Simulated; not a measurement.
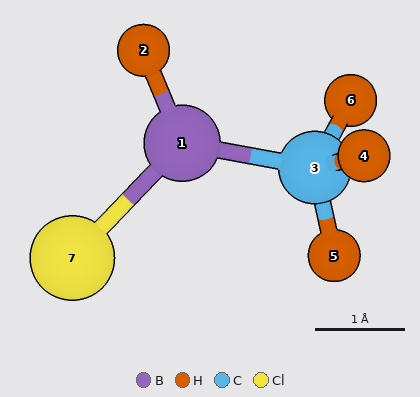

Fig. 1: The input geometry (ball-and-stick view, seen at a tilt; atoms are numbered from 1 in the order of the input).

Molecular dynamics, with input and output: CH4BCl (part 1 of 6)

The run: molecular dynamics of CH4BCl. Method and program: RKS PBE0-D4/6-31G.

It belongs to a series of runs on one base structure; here: dynamics from the start. Figures and captions count atoms from 1; the log counts them from 0 in places.

Output
```
Engine: dft, aarch64-unknown-linux-gnu
Functional definition: PBE0
  parameter a = 0.25
  parameter kappa = 0.804
  parameter beta = 0.06672455060314922
  exchange = (1 - a)*pbe_x(kappa = kappa, mu = beta*pi^2/3) + a*exact_x
  correlation = pbe_c(beta = beta)
555 factors; integrals over basis functions are off by at most 2.3e-4 eV
mean field evaluation 1: about -14291.7033 eV, gradient 3.4e1 eV
mean field evaluation 2: about -14291.5857 eV, gradient 3.3e1 eV
mean field evaluation 4: about -14294.4005 eV, gradient 8.6e-1 eV
mean field evaluation 8: about -14294.3983 eV, gradient 2.3e-3 eV
mean field -14294.39832949 eV, -525.3094495176 hartree, gradient 3.4e-5 eV, S^2 0.000000; 0 other end points of the search recorded, 0 dependent functions left out
the calculation of the forces begins
reference -14294.39834584 eV, -525.3094501183 hartree; 16, 16 occupied and 23, 23 virtual orbitals, 555 factors
md step     0: t =     0.00 fs  T =  2000.0 K  F+E_penalty+E_count = -14294.48054627 eV  E_kin = 1.292600 eV  conserved = -14293.18794628 eV  (20 SCF iters)
these checks for a lower state are left out or cut short: starts, cluster_reference, orbital_swaps, neighbouring_geometries, increment
555 factors; integrals over basis functions are off by at most 2.2e-4 eV
mean field evaluation 16: about -14294.3347 eV, gradient 1.7e-5 eV
mean field -14294.33471101 eV, -525.3071115815 hartree, gradient 2.2e-5 eV, S^2 0.000000; 0 other end points of the search recorded, 0 dependent functions left out
the calculation of the forces begins
reference -14294.33472730 eV, -525.3071121802 hartree; 16, 16 occupied and 23, 23 virtual orbitals, 555 factors
md step     1: t =     0.50 fs  T =  1900.0 K  F+E_penalty+E_count = -14294.41697814 eV  E_kin = 1.227960 eV  conserved = -14293.18901861 eV  (21 SCF iters, 3 dispersion substeps)
[... from here on the SCF iterations and repeated set-up lines of each step are left out, up to the last step ...]
md step     2: t =     1.00 fs  T =  1619.0 K  F+E_penalty+E_count = -14294.23172932 eV  E_kin = 1.046332 eV  conserved = -14293.18539750 eV  (21 SCF iters, 3 dispersion substeps)
md step     3: t =     1.50 fs  T =  1260.6 K  F+E_penalty+E_count = -14293.99174653 eV  E_kin = 0.814719 eV  conserved = -14293.17702797 eV  (22 SCF iters, 3 dispersion substeps)
md step     4: t =     2.00 fs  T =  1015.5 K  F+E_penalty+E_count = -14293.82664354 eV  E_kin = 0.656338 eV  conserved = -14293.17030579 eV  (21 SCF iters, 3 dispersion substeps)
md step     5: t =     2.50 fs  T =  1025.0 K  F+E_penalty+E_count = -14293.83474037 eV  E_kin = 0.662435 eV  conserved = -14293.17230583 eV  (22 SCF iters, 3 dispersion substeps)
md step     6: t =     3.00 fs  T =  1249.8 K  F+E_penalty+E_count = -14293.98801247 eV  E_kin = 0.807765 eV  conserved = -14293.18024769 eV  (23 SCF iters, 3 dispersion substeps)
md step     7: t =     3.50 fs  T =  1519.8 K  F+E_penalty+E_count = -14294.16837854 eV  E_kin = 0.982246 eV  conserved = -14293.18613260 eV  (23 SCF iters, 3 dispersion substeps)
md step     8: t =     4.00 fs  T =  1688.6 K  F+E_penalty+E_count = -14294.27848038 eV  E_kin = 1.091348 eV  conserved = -14293.18713223 eV  (22 SCF iters, 3 dispersion substeps)
md step     9: t =     4.50 fs  T =  1709.0 K  F+E_penalty+E_count = -14294.28975068 eV  E_kin = 1.104532 eV  conserved = -14293.18521857 eV  (21 SCF iters, 3 dispersion substeps)
md step    10: t =     5.00 fs  T =  1606.0 K  F+E_penalty+E_count = -14294.22066151 eV  E_kin = 1.037978 eV  conserved = -14293.18268337 eV  (21 SCF iters, 3 dispersion substeps)
md step    11: t =     5.50 fs  T =  1428.7 K  F+E_penalty+E_count = -14294.10395877 eV  E_kin = 0.923398 eV  conserved = -14293.18056038 eV  (22 SCF iters, 3 dispersion substeps)
md step    12: t =     6.00 fs  T =  1223.3 K  F+E_penalty+E_count = -14293.96960933 eV  E_kin = 0.790601 eV  conserved = -14293.17900799 eV  (21 SCF iters, 3 dispersion substeps)
md step    13: t =     6.50 fs  T =  1025.6 K  F+E_penalty+E_count = -14293.84074311 eV  E_kin = 0.662859 eV  conserved = -14293.17788399 eV  (21 SCF iters, 3 dispersion substeps)
md step    14: t =     7.00 fs  T =   862.8 K  F+E_penalty+E_count = -14293.73466072 eV  E_kin = 0.557616 eV  conserved = -14293.17704450 eV  (22 SCF iters, 3 dispersion substeps)
md step    15: t =     7.50 fs  T =   755.0 K  F+E_penalty+E_count = -14293.66440177 eV  E_kin = 0.487959 eV  conserved = -14293.17644292 eV  (22 SCF iters, 3 dispersion substeps)
md step    16: t =     8.00 fs  T =   716.6 K  F+E_penalty+E_count = -14293.63928137 eV  E_kin = 0.463151 eV  conserved = -14293.17613086 eV  (22 SCF iters, 3 dispersion substeps)
md step    17: t =     8.50 fs  T =   754.9 K  F+E_penalty+E_count = -14293.66411615 eV  E_kin = 0.487922 eV  conserved = -14293.17619379 eV  (22 SCF iters, 3 dispersion substeps)
md step    18: t =     9.00 fs  T =   868.4 K  F+E_penalty+E_count = -14293.73792739 eV  E_kin = 0.561243 eV  conserved = -14293.17668485 eV  (21 SCF iters, 3 dispersion substeps)
md step    19: t =     9.50 fs  T =  1045.2 K  F+E_penalty+E_count = -14293.85310378 eV  E_kin = 0.675490 eV  conserved = -14293.17761424 eV  (22 SCF iters, 3 dispersion substeps)
md step    20: t =    10.00 fs  T =  1262.8 K  F+E_penalty+E_count = -14293.99517266 eV  E_kin = 0.816179 eV  conserved = -14293.17899400 eV  (22 SCF iters, 3 dispersion substeps)
md step    21: t =    10.50 fs  T =  1488.3 K  F+E_penalty+E_count = -14294.14276110 eV  E_kin = 0.961893 eV  conserved = -14293.18086833 eV  (23 SCF iters, 3 dispersion substeps)
md step    22: t =    11.00 fs  T =  1677.8 K  F+E_penalty+E_count = -14294.26757134 eV  E_kin = 1.084338 eV  conserved = -14293.18323357 eV  (23 SCF iters, 3 dispersion substeps)
md step    23: t =    11.50 fs  T =  1779.1 K  F+E_penalty+E_count = -14294.33558813 eV  E_kin = 1.149854 eV  conserved = -14293.18573393 eV  (23 SCF iters, 3 dispersion substeps)
md step    24: t =    12.00 fs  T =  1743.4 K  F+E_penalty+E_count = -14294.31391166 eV  E_kin = 1.126736 eV  conserved = -14293.18717587 eV  (23 SCF iters, 3 dispersion substeps)
md step    25: t =    12.50 fs  T =  1553.4 K  F+E_penalty+E_count = -14294.18949111 eV  E_kin = 1.003991 eV  conserved = -14293.18549968 eV  (23 SCF iters, 3 dispersion substeps)
md step    26: t =    13.00 fs  T =  1265.5 K  F+E_penalty+E_count = -14293.99755115 eV  E_kin = 0.817884 eV  conserved = -14293.17966668 eV  (23 SCF iters, 3 dispersion substeps)
md step    27: t =    13.50 fs  T =  1017.7 K  F+E_penalty+E_count = -14293.83076116 eV  E_kin = 0.657728 eV  conserved = -14293.17303348 eV  (22 SCF iters, 3 dispersion substeps)
md step    28: t =    14.00 fs  T =   951.7 K  F+E_penalty+E_count = -14293.78700557 eV  E_kin = 0.615113 eV  conserved = -14293.17189295 eV  (21 SCF iters, 3 dispersion substeps)
md step    29: t =    14.50 fs  T =  1092.3 K  F+E_penalty+E_count = -14293.88319102 eV  E_kin = 0.705984 eV  conserved = -14293.17720746 eV  (22 SCF iters, 3 dispersion substeps)
md step    30: t =    15.00 fs  T =  1328.9 K  F+E_penalty+E_count = -14294.04214834 eV  E_kin = 0.858887 eV  conserved = -14293.18326126 eV  (23 SCF iters, 3 dispersion substeps)
md step    31: t =    15.50 fs  T =  1522.2 K  F+E_penalty+E_count = -14294.16959230 eV  E_kin = 0.983819 eV  conserved = -14293.18577323 eV  (23 SCF iters, 3 dispersion substeps)
md step    32: t =    16.00 fs  T =  1598.3 K  F+E_penalty+E_count = -14294.21803269 eV  E_kin = 1.032965 eV  conserved = -14293.18506813 eV  (21 SCF iters, 3 dispersion substeps)
md step    33: t =    16.50 fs  T =  1555.7 K  F+E_penalty+E_count = -14294.18850838 eV  E_kin = 1.005440 eV  conserved = -14293.18306802 eV  (21 SCF iters, 3 dispersion substeps)
md step    34: t =    17.00 fs  T =  1429.8 K  F+E_penalty+E_count = -14294.10512922 eV  E_kin = 0.924096 eV  conserved = -14293.18103295 eV  (21 SCF iters, 3 dispersion substeps)
md step    35: t =    17.50 fs  T =  1263.2 K  F+E_penalty+E_count = -14293.99580135 eV  E_kin = 0.816418 eV  conserved = -14293.17938285 eV  (21 SCF iters, 3 dispersion substeps)
md step    36: t =    18.00 fs  T =  1092.9 K  F+E_penalty+E_count = -14293.88449658 eV  E_kin = 0.706325 eV  conserved = -14293.17817114 eV  (21 SCF iters, 3 dispersion substeps)
md step    37: t =    18.50 fs  T =   946.9 K  F+E_penalty+E_count = -14293.78936926 eV  E_kin = 0.611992 eV  conserved = -14293.17737695 eV  (21 SCF iters, 3 dispersion substeps)
md step    38: t =    19.00 fs  T =   844.1 K  F+E_penalty+E_count = -14293.72249069 eV  E_kin = 0.545527 eV  conserved = -14293.17696403 eV  (23 SCF iters, 3 dispersion substeps)
md step    39: t =    19.50 fs  T =   794.3 K  F+E_penalty+E_count = -14293.69023588 eV  E_kin = 0.513375 eV  conserved = -14293.17686103 eV  (22 SCF iters, 3 dispersion substeps)
md step    40: t =    20.00 fs  T =   800.6 K  F+E_penalty+E_count = -14293.69439047 eV  E_kin = 0.517420 eV  conserved = -14293.17697045 eV  (22 SCF iters, 3 dispersion substeps)
md step    41: t =    20.50 fs  T =   860.9 K  F+E_penalty+E_count = -14293.73360600 eV  E_kin = 0.556387 eV  conserved = -14293.17721903 eV  (22 SCF iters, 3 dispersion substeps)
md step    42: t =    21.00 fs  T =   969.8 K  F+E_penalty+E_count = -14293.80441856 eV  E_kin = 0.626798 eV  conserved = -14293.17762026 eV  (21 SCF iters, 3 dispersion substeps)
md step    43: t =    21.50 fs  T =  1118.1 K  F+E_penalty+E_count = -14293.90093953 eV  E_kin = 0.722636 eV  conserved = -14293.17830389 eV  (22 SCF iters, 3 dispersion substeps)
md step    44: t =    22.00 fs  T =  1289.5 K  F+E_penalty+E_count = -14294.01290545 eV  E_kin = 0.833414 eV  conserved = -14293.17949138 eV  (23 SCF iters, 3 dispersion substeps)
md step    45: t =    22.50 fs  T =  1456.5 K  F+E_penalty+E_count = -14294.12273324 eV  E_kin = 0.941328 eV  conserved = -14293.18140554 eV  (23 SCF iters, 3 dispersion substeps)
md step    46: t =    23.00 fs  T =  1576.8 K  F+E_penalty+E_count = -14294.20309809 eV  E_kin = 1.019059 eV  conserved = -14293.18403872 eV  (23 SCF iters, 3 dispersion substeps)
md step    47: t =    23.50 fs  T =  1596.7 K  F+E_penalty+E_count = -14294.21861950 eV  E_kin = 1.031956 eV  conserved = -14293.18666366 eV  (22 SCF iters, 3 dispersion substeps)
md step    48: t =    24.00 fs  T =  1472.1 K  F+E_penalty+E_count = -14294.13870959 eV  E_kin = 0.951421 eV  conserved = -14293.18728896 eV  (22 SCF iters, 3 dispersion substeps)
md step    49: t =    24.50 fs  T =  1213.2 K  F+E_penalty+E_count = -14293.96750250 eV  E_kin = 0.784121 eV  conserved = -14293.18338123 eV  (22 SCF iters, 3 dispersion substeps)
md step    50: t =    25.00 fs  T =   929.3 K  F+E_penalty+E_count = -14293.77619571 eV  E_kin = 0.600603 eV  conserved = -14293.17559265 eV  (23 SCF iters, 3 dispersion substeps)
md step    51: t =    25.50 fs  T =   795.5 K  F+E_penalty+E_count = -14293.68488729 eV  E_kin = 0.514162 eV  conserved = -14293.17072502 eV  (23 SCF iters, 3 dispersion substeps)
md step    52: t =    26.00 fs  T =   912.4 K  F+E_penalty+E_count = -14293.76421055 eV  E_kin = 0.589689 eV  conserved = -14293.17452154 eV  (23 SCF iters, 3 dispersion substeps)
md step    53: t =    26.50 fs  T =  1200.7 K  F+E_penalty+E_count = -14293.95873623 eV  E_kin = 0.776028 eV  conserved = -14293.18270812 eV  (23 SCF iters, 3 dispersion substeps)
md step    54: t =    27.00 fs  T =  1480.0 K  F+E_penalty+E_count = -14294.14421979 eV  E_kin = 0.956545 eV  conserved = -14293.18767454 eV  (23 SCF iters, 3 dispersion substeps)
md step    55: t =    27.50 fs  T =  1621.1 K  F+E_penalty+E_count = -14294.23531391 eV  E_kin = 1.047722 eV  conserved = -14293.18759229 eV  (23 SCF iters, 3 dispersion substeps)
md step    56: t =    28.00 fs  T =  1601.8 K  F+E_penalty+E_count = -14294.22003548 eV  E_kin = 1.035225 eV  conserved = -14293.18481001 eV  (21 SCF iters, 3 dispersion substeps)
md step    57: t =    28.50 fs  T =  1469.1 K  F+E_penalty+E_count = -14294.13116547 eV  E_kin = 0.949496 eV  conserved = -14293.18166920 eV  (24 SCF iters, 3 dispersion substeps)
md step    58: t =    29.00 fs  T =  1287.9 K  F+E_penalty+E_count = -14294.01165186 eV  E_kin = 0.832355 eV  conserved = -14293.17929651 eV  (23 SCF iters, 3 dispersion substeps)
md step    59: t =    29.50 fs  T =  1110.7 K  F+E_penalty+E_count = -14293.89579854 eV  E_kin = 0.717829 eV  conserved = -14293.17796934 eV  (23 SCF iters, 3 dispersion substeps)
md step    60: t =    30.00 fs  T =   968.5 K  F+E_penalty+E_count = -14293.80347904 eV  E_kin = 0.625961 eV  conserved = -14293.17751762 eV  (22 SCF iters, 3 dispersion substeps)
md step    61: t =    30.50 fs  T =   872.9 K  F+E_penalty+E_count = -14293.74173194 eV  E_kin = 0.564176 eV  conserved = -14293.17755589 eV  (22 SCF iters, 3 dispersion substeps)
md step    62: t =    31.00 fs  T =   823.7 K  F+E_penalty+E_count = -14293.71006268 eV  E_kin = 0.532367 eV  conserved = -14293.17769577 eV  (23 SCF iters, 3 dispersion substeps)
md step    63: t =    31.50 fs  T =   817.7 K  F+E_penalty+E_count = -14293.70620050 eV  E_kin = 0.528480 eV  conserved = -14293.17772100 eV  (23 SCF iters, 3 dispersion substeps)
md step    64: t =    32.00 fs  T =   853.9 K  F+E_penalty+E_count = -14293.72949479 eV  E_kin = 0.551859 eV  conserved = -14293.17763626 eV  (23 SCF iters, 3 dispersion substeps)
md step    65: t =    32.50 fs  T =   933.6 K  F+E_penalty+E_count = -14293.78097072 eV  E_kin = 0.603359 eV  conserved = -14293.17761138 eV  (23 SCF iters, 3 dispersion substeps)
md step    66: t =    33.00 fs  T =  1056.6 K  F+E_penalty+E_count = -14293.86078655 eV  E_kin = 0.682888 eV  conserved = -14293.17789886 eV  (22 SCF iters, 3 dispersion substeps)
md step    67: t =    33.50 fs  T =  1215.6 K  F+E_penalty+E_count = -14293.96440377 eV  E_kin = 0.785637 eV  conserved = -14293.17876711 eV  (23 SCF iters, 3 dispersion substeps)
md step    68: t =    34.00 fs  T =  1389.9 K  F+E_penalty+E_count = -14294.07872552 eV  E_kin = 0.898304 eV  conserved = -14293.18042162 eV  (23 SCF iters, 3 dispersion substeps)
md step    69: t =    34.50 fs  T =  1542.3 K  F+E_penalty+E_count = -14294.17958689 eV  E_kin = 0.996760 eV  conserved = -14293.18282693 eV  (23 SCF iters, 3 dispersion substeps)
md step    70: t =    35.00 fs  T =  1621.6 K  F+E_penalty+E_count = -14294.23335225 eV  E_kin = 1.048018 eV  conserved = -14293.18533435 eV  (23 SCF iters, 3 dispersion substeps)
md step    71: t =    35.50 fs  T =  1580.7 K  F+E_penalty+E_count = -14294.20789672 eV  E_kin = 1.021598 eV  conserved = -14293.18629830 eV  (22 SCF iters, 3 dispersion substeps)
md step    72: t =    36.00 fs  T =  1413.3 K  F+E_penalty+E_count = -14294.09709302 eV  E_kin = 0.913415 eV  conserved = -14293.18367786 eV  (22 SCF iters, 3 dispersion substeps)
md step    73: t =    36.50 fs  T =  1190.9 K  F+E_penalty+E_count = -14293.94744191 eV  E_kin = 0.769675 eV  conserved = -14293.17776693 eV  (22 SCF iters, 3 dispersion substeps)
md step    74: t =    37.00 fs  T =  1044.3 K  F+E_penalty+E_count = -14293.84833809 eV  E_kin = 0.674909 eV  conserved = -14293.17342869 eV  (23 SCF iters, 3 dispersion substeps)
md step    75: t =    37.50 fs  T =  1063.0 K  F+E_penalty+E_count = -14293.86236425 eV  E_kin = 0.687041 eV  conserved = -14293.17532306 eV  (21 SCF iters, 3 dispersion substeps)
md step    76: t =    38.00 fs  T =  1209.7 K  F+E_penalty+E_count = -14293.96291395 eV  E_kin = 0.781831 eV  conserved = -14293.18108316 eV  (22 SCF iters, 3 dispersion substeps)
md step    77: t =    38.50 fs  T =  1362.0 K  F+E_penalty+E_count = -14294.06521408 eV  E_kin = 0.880257 eV  conserved = -14293.18495689 eV  (22 SCF iters, 3 dispersion substeps)
md step    78: t =    39.00 fs  T =  1425.0 K  F+E_penalty+E_count = -14294.10592894 eV  E_kin = 0.920998 eV  conserved = -14293.18493052 eV  (22 SCF iters, 3 dispersion substeps)
md step    79: t =    39.50 fs  T =  1383.4 K  F+E_penalty+E_count = -14294.07675523 eV  E_kin = 0.894106 eV  conserved = -14293.18264962 eV  (23 SCF iters, 3 dispersion substeps)
md step    80: t =    40.00 fs  T =  1276.4 K  F+E_penalty+E_count = -14294.00515732 eV  E_kin = 0.824949 eV  conserved = -14293.18020831 eV  (23 SCF iters, 3 dispersion substeps)
md step    81: t =    40.50 fs  T =  1153.8 K  F+E_penalty+E_count = -14293.92435837 eV  E_kin = 0.745682 eV  conserved = -14293.17867636 eV  (23 SCF iters, 3 dispersion substeps)
md step    82: t =    41.00 fs  T =  1049.3 K  F+E_penalty+E_count = -14293.85631589 eV  E_kin = 0.678170 eV  conserved = -14293.17814632 eV  (22 SCF iters, 3 dispersion substeps)
md step    83: t =    41.50 fs  T =   976.1 K  F+E_penalty+E_count = -14293.80905304 eV  E_kin = 0.630845 eV  conserved = -14293.17820849 eV  (22 SCF iters, 3 dispersion substeps)
md step    84: t =    42.00 fs  T =   933.8 K  F+E_penalty+E_count = -14293.78193296 eV  E_kin = 0.603545 eV  conserved = -14293.17838842 eV  (22 SCF iters, 3 dispersion substeps)
md step    85: t =    42.50 fs  T =   919.0 K  F+E_penalty+E_count = -14293.77239162 eV  E_kin = 0.593981 eV  conserved = -14293.17841016 eV  (22 SCF iters, 3 dispersion substeps)
md step    86: t =    43.00 fs  T =   931.2 K  F+E_penalty+E_count = -14293.78007729 eV  E_kin = 0.601820 eV  conserved = -14293.17825693 eV  (22 SCF iters, 3 dispersion substeps)
md step    87: t =    43.50 fs  T =   973.4 K  F+E_penalty+E_count = -14293.80722850 eV  E_kin = 0.629124 eV  conserved = -14293.17810449 eV  (21 SCF iters, 3 dispersion substeps)
md step    88: t =    44.00 fs  T =  1048.8 K  F+E_penalty+E_count = -14293.85609314 eV  E_kin = 0.677866 eV  conserved = -14293.17822724 eV  (21 SCF iters, 3 dispersion substeps)
md step    89: t =    44.50 fs  T =  1154.1 K  F+E_penalty+E_count = -14293.92482955 eV  E_kin = 0.745905 eV  conserved = -14293.17892464 eV  (22 SCF iters, 3 dispersion substeps)
md step    90: t =    45.00 fs  T =  1273.1 K  F+E_penalty+E_count = -14294.00321492 eV  E_kin = 0.822779 eV  conserved = -14293.18043571 eV  (22 SCF iters, 3 dispersion substeps)
md step    91: t =    45.50 fs  T =  1372.4 K  F+E_penalty+E_count = -14294.06971313 eV  E_kin = 0.886968 eV  conserved = -14293.18274481 eV  (23 SCF iters, 3 dispersion substeps)
md step    92: t =    46.00 fs  T =  1404.7 K  F+E_penalty+E_count = -14294.09302987 eV  E_kin = 0.907855 eV  conserved = -14293.18517450 eV  (21 SCF iters, 3 dispersion substeps)
md step    93: t =    46.50 fs  T =  1327.6 K  F+E_penalty+E_count = -14294.04397416 eV  E_kin = 0.858012 eV  conserved = -14293.18596183 eV  (21 SCF iters, 3 dispersion substeps)
md step    94: t =    47.00 fs  T =  1143.7 K  F+E_penalty+E_count = -14293.92207668 eV  E_kin = 0.739159 eV  conserved = -14293.18291812 eV  (21 SCF iters, 3 dispersion substeps)
md step    95: t =    47.50 fs  T =   939.8 K  F+E_penalty+E_count = -14293.78389751 eV  E_kin = 0.607370 eV  conserved = -14293.17652785 eV  (21 SCF iters, 3 dispersion substeps)
md step    96: t =    48.00 fs  T =   860.9 K  F+E_penalty+E_count = -14293.72879786 eV  E_kin = 0.556377 eV  conserved = -14293.17242059 eV  (22 SCF iters, 3 dispersion substeps)
md step    97: t =    48.50 fs  T =   991.8 K  F+E_penalty+E_count = -14293.81666052 eV  E_kin = 0.640974 eV  conserved = -14293.17568660 eV  (22 SCF iters, 3 dispersion substeps)
md step    98: t =    49.00 fs  T =  1262.7 K  F+E_penalty+E_count = -14293.99921985 eV  E_kin = 0.816077 eV  conserved = -14293.18314295 eV  (21 SCF iters, 3 dispersion substeps)
md step    99: t =    49.50 fs  T =  1509.1 K  F+E_penalty+E_count = -14294.16334991 eV  E_kin = 0.975337 eV  conserved = -14293.18801283 eV  (21 SCF iters, 3 dispersion substeps)
md step   100: t =    50.00 fs  T =  1608.2 K  F+E_penalty+E_count = -14294.22737778 eV  E_kin = 1.039407 eV  conserved = -14293.18797090 eV  (22 SCF iters, 3 dispersion substeps)
md step   101: t =    50.50 fs  T =  1541.9 K  F+E_penalty+E_count = -14294.18127762 eV  E_kin = 0.996535 eV  conserved = -14293.18474247 eV  (22 SCF iters, 3 dispersion substeps)
md step   102: t =    51.00 fs  T =  1370.4 K  F+E_penalty+E_count = -14294.06640616 eV  E_kin = 0.885684 eV  conserved = -14293.18072189 eV  (22 SCF iters, 3 dispersion substeps)
md step   103: t =    51.50 fs  T =  1179.6 K  F+E_penalty+E_count = -14293.93999524 eV  E_kin = 0.762347 eV  conserved = -14293.17764806 eV  (23 SCF iters, 3 dispersion substeps)
md step   104: t =    52.00 fs  T =  1038.3 K  F+E_penalty+E_count = -14293.84745649 eV  E_kin = 0.671066 eV  conserved = -14293.17639056 eV  (23 SCF iters, 3 dispersion substeps)
md step   105: t =    52.50 fs  T =   976.7 K  F+E_penalty+E_count = -14293.80806562 eV  E_kin = 0.631254 eV  conserved = -14293.17681163 eV  (23 SCF iters, 3 dispersion substeps)
md step   106: t =    53.00 fs  T =   987.2 K  F+E_penalty+E_count = -14293.81605121 eV  E_kin = 0.638035 eV  conserved = -14293.17801628 eV  (23 SCF iters, 3 dispersion substeps)
md step   107: t =    53.50 fs  T =  1043.0 K  F+E_penalty+E_count = -14293.85318529 eV  E_kin = 0.674115 eV  conserved = -14293.17907077 eV  (22 SCF iters, 3 dispersion substeps)
md step   108: t =    54.00 fs  T =  1118.8 K  F+E_penalty+E_count = -14293.90260630 eV  E_kin = 0.723054 eV  conserved = -14293.17955231 eV  (22 SCF iters, 3 dispersion substeps)
md step   109: t =    54.50 fs  T =  1200.8 K  F+E_penalty+E_count = -14293.95563604 eV  E_kin = 0.776064 eV  conserved = -14293.17957193 eV  (22 SCF iters, 3 dispersion substeps)
md step   110: t =    55.00 fs  T =  1286.0 K  F+E_penalty+E_count = -14294.01066575 eV  E_kin = 0.831155 eV  conserved = -14293.17951112 eV  (21 SCF iters, 3 dispersion substeps)
md step   111: t =    55.50 fs  T =  1373.9 K  F+E_penalty+E_count = -14294.06773315 eV  E_kin = 0.887957 eV  conserved = -14293.17977616 eV  (22 SCF iters, 3 dispersion substeps)
```

Timing: the PBE0-D4/6-31G dynamics run behind this (7 atoms in its input) took 9.8 min of wall time on one thread of Arm Neoverse V1, with a peak memory of 0.09 GiB. The command was `dft run input.yaml --threads 1 --pin off --max-ram 2048MiB --backend cpu --events-out ev --progress --plain --runs-dir out`. The host was shared, so the time is rough. The program was a development build.
